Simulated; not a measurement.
```cif
data_structure
_symmetry_space_group_name_H-M 'P 1'
_symmetry_Int_Tables_number 1
_cell_length_a 4.1861
_cell_length_b 4.1861
_cell_length_c 10.3291
_cell_angle_alpha 90.000
_cell_angle_beta 90.000
_cell_angle_gamma 120.000
_cell_volume 156.75
loop_
_atom_site_label
_atom_site_type_symbol
_atom_site_fract_x
_atom_site_fract_y
_atom_site_fract_z
_atom_site_occupancy
Zn1 Zn 0.33333 0.66667 0.66537 1
Cd1 Cd 0.00000 0.00000 0.99483 1
Cd2 Cd 0.66667 0.33333 0.34318 1
Se1 Se 0.00000 0.00000 0.24811 1
Se2 Se 0.66667 0.33333 0.59739 1
Se3 Se 0.33333 0.66667 0.90112 1
```

Space group P3m1; a cell that goes back to a database of computed crystals (as listed there, or changed since), not necessarily the ambient phase; started from the MnCd2Te3-156 prototype, which need not be the ambient phase.

Method: DFT, PBEsol, plane waves, PAW.

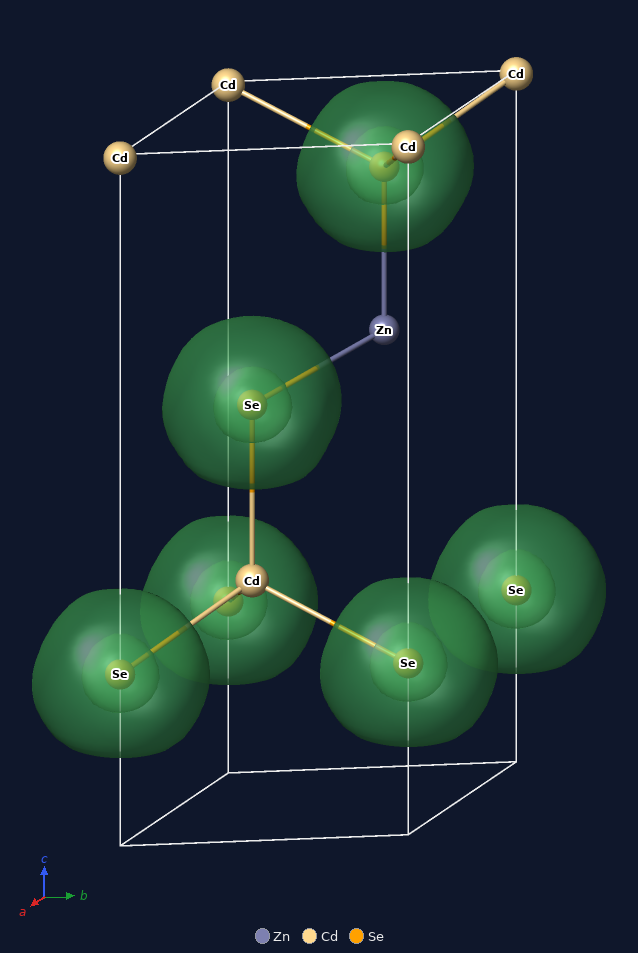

ZnCd₂Se₃. Isosurface of the electron localisation function at 0.65 (green), seen slightly off an axis. Core shells and regions of very low density are left out. Sticks mark near contacts.

**Where are the electrons localised?**

The ELF exceeds this value in three regions wrapped around Se (the valence shell of each), counted in one cell of 6 atoms. Regions shared between cells count once. Profiles from the grid: Zn–Se (2.44 Å): the ELF is about 0.60 at the midpoint. Cd–Se (2.60 Å): the ELF is about 0.40 at the midpoint.

Time and hardware: the PBEsol relaxation behind this (6 atoms in its input) took 22 s of wall time on 2 threads of Intel Xeon Platinum 8488C (Sapphire Rapids), with a peak memory of 0.56 GiB. The command was `dft run input.yaml --threads 2 --pin off --max-ram 2211MiB --backend cpu --events-out ev --progress --plain --runs-dir out`. The host was shared, so the time is rough. The program was a development build.
